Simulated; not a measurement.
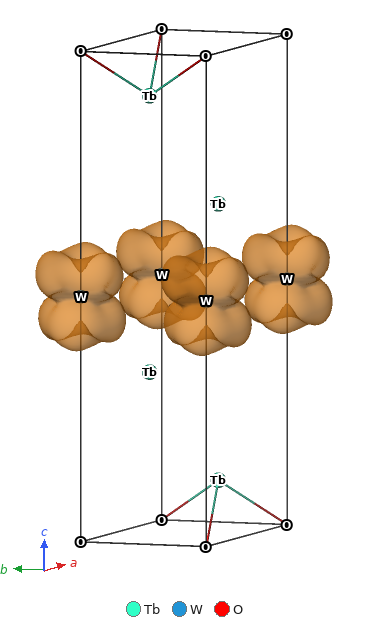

Figure 1: Tb₄WO. Isosurface of the magnetisation density (up minus down) at +0.03 e/Å³ (orange), seen at an oblique angle. Sticks mark near contacts.

Space group P-3m1; a generated structure, not necessarily the stable one; no Hubbard U on the f states and no spin–orbit coupling; spin-polarised.

Level of theory: DFT PBE, scalar-relativistic, plane waves, PAW; 4f electrons in the core of a trivalent norm-conserving potential.

In a pseudopotential calculation such maps are meaningful between the atoms, not at the nuclei.

Question: Which atoms carry the moments, and with what signs?

Answer: The largest spin moments sit on W: +0.7 μB in one cell of 6 atoms, with smaller moments on other sites: Tb (up to +0.07 μB): parallel main moments (a ferromagnetic arrangement) in this solution. The cell of the calculation (6 atoms) carries 1.3 μB of net spin moment.

Timing: a run of the calculation behind this (6 atoms in its input, 2 SCF iterations) took 2.3 min of wall time on one thread of Intel Xeon Platinum 8488C (Sapphire Rapids), with a peak memory of 1.6 GiB. The host was shared, so the time is rough. The program was a development build.
